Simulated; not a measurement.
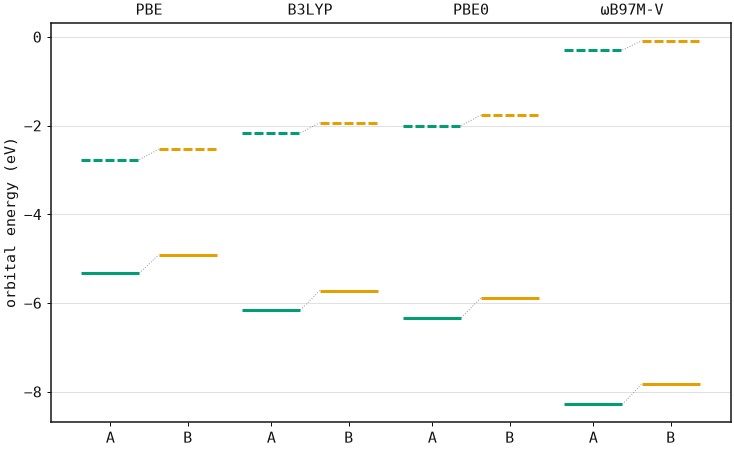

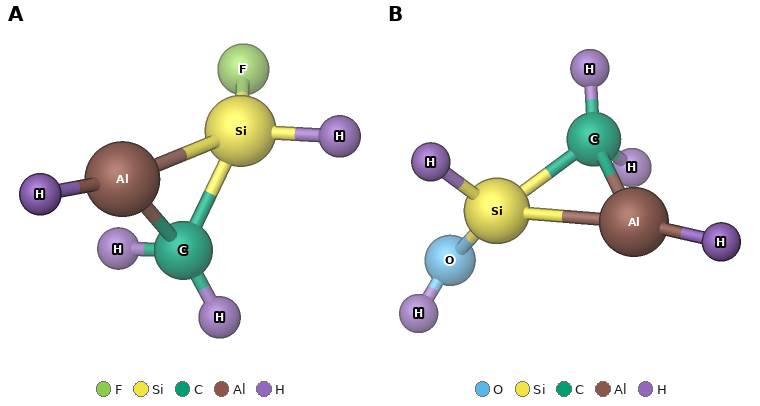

One change: A, CH₄AlFSi (SMILES F[Si@@H]1[CH2][AlH]1), becomes B, CH₅AlOSi (SMILES O[Si@@H]1[CH2][AlH]1). F on Si is replaced by OH. HOMO (solid) and LUMO (dashed) computed in def2-TZVPP at PBE0-D4/def2-TZVP geometries, both minima by their frequencies, gas phase.

**What does the change do to HOMO and LUMO?**

PBE: the HOMO rises by 0.42 eV, the LUMO rises by 0.23 eV, and the separation goes from 2.56 to 2.38 eV. B3LYP: the HOMO rises by 0.44 eV, the LUMO rises by 0.23 eV, and the separation goes from 3.99 to 3.78 eV. PBE0: the HOMO rises by 0.44 eV, the LUMO rises by 0.23 eV, and the separation goes from 4.33 to 4.12 eV. ωB97M-V: the HOMO rises by 0.46 eV, the LUMO rises by 0.21 eV, and the separation goes from 7.99 to 7.74 eV.

**Do the functionals agree on the effect?**

They agree on the direction for both levels; the HOMO shift lies between 0.42 and 0.46 eV and the LUMO shift between 0.21 and 0.23 eV, while the separations themselves differ by up to 5.4 eV between functionals.
